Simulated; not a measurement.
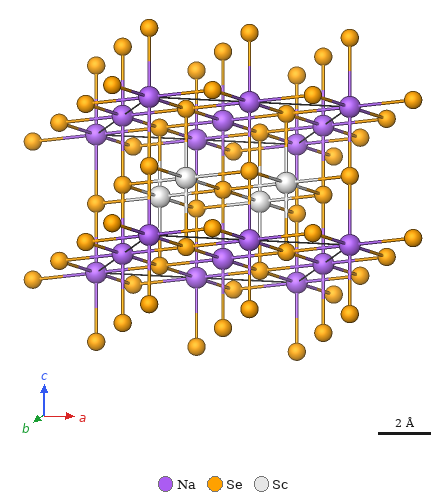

Starting frame of a dynamics run of a 16-atom cell of NaScSe2. Style: ball-and-stick. Shown: the simulation cell, from a free direction. Bonds to atoms that aren't drawn are left out.

Level of theory: DFT, PBEsol, plane waves, PAW.

The input:
```yaml
crystal:
  lattice:
    - [8.0092143306, 0.0, 0.0]
    - [0.0, 8.0092143306, 0.0]
    - [0.0, 0.0, 5.4275684665]
  atoms:
    - { symbol: Na, position: [0.0, 0.0, 0.0] }
    - { symbol: Se, position: [0.0, 0.0, 0.5] }
    - { symbol: Sc, position: [0.25, 0.25, 0.5] }
    - { symbol: Se, position: [0.25, 0.25, 0.0] }
    - { symbol: Na, position: [0.0, 0.5, 0.0] }
    - { symbol: Se, position: [0.0, 0.5, 0.5] }
    - { symbol: Sc, position: [0.25, 0.75, 0.5] }
    - { symbol: Se, position: [0.25, 0.75, 0.0] }
    - { symbol: Na, position: [0.5, 0.0, 0.0] }
    - { symbol: Se, position: [0.5, 0.0, 0.5] }
    - { symbol: Sc, position: [0.75, 0.25, 0.5] }
    - { symbol: Se, position: [0.75, 0.25, 0.0] }
    - { symbol: Na, position: [0.5, 0.5, 0.0] }
    - { symbol: Se, position: [0.5, 0.5, 0.5] }
    - { symbol: Sc, position: [0.75, 0.75, 0.5] }
    - { symbol: Se, position: [0.75, 0.75, 0.0] }
kpoints:
  mp_grid: { grid: [2, 2, 2] }
hamiltonian:
  xc: pbesol
scf:
  occupations: { method: fermi_dirac, width: 0.19 }
md:
  ensemble: npt_langevin
  temperature: 2200
  timestep: 1.5
  n_steps: 30
  initial_velocities: maxwell_boltzmann
  seed: 8391
```

Command:
```bash
dft run input.yaml --threads 4 --pin off --max-ram 3686MiB --backend cpu --events-out ev --progress --plain --runs-dir out
```

> What does the trajectory do?

The mean temperature in the second half is 1680 K (standard deviation 140 K). The potential energy still changes at the end, so equilibrium isn't shown. The potential energy in the second half lies on average 132 meV per atom above the first frame. The mean pressure there is 3.4 GPa. The volume ends +1.9 % from the start. Root-mean-square distances from the starting positions over the second half, with the common drift of all atoms taken out: Na 0.30 Å, Se 0.30 Å, Sc 0.23 Å. The run lasts only 45 fs, too short to tell vibration from diffusion.

Along the run (each row but the first and the last is the mean over the interval that it begins):

```csv
time (fs),potential energy (meV/atom),T (K),p (GPa)
0.0,0.0,2062,0.0
7.5,15.5,2041,0.5
15.0,46.9,1979,1.5
22.5,91.4,1838,2.7
30.0,135.8,1717,3.6
37.5,160.7,1525,3.8
45.0,165.4,1488,3.5
```

The paths of the atoms:

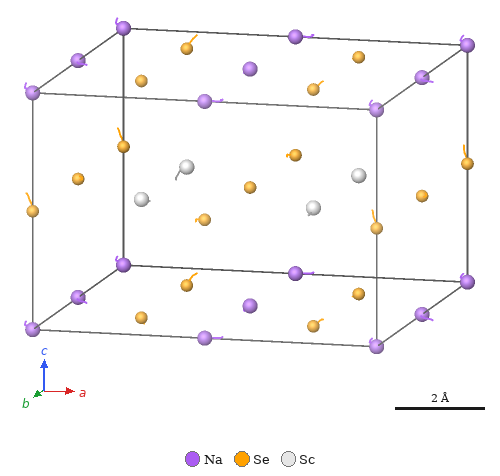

Cost: 2.5 min on 4 threads of Arm Neoverse V2, with other jobs on the host, peak memory 1.5 GiB.
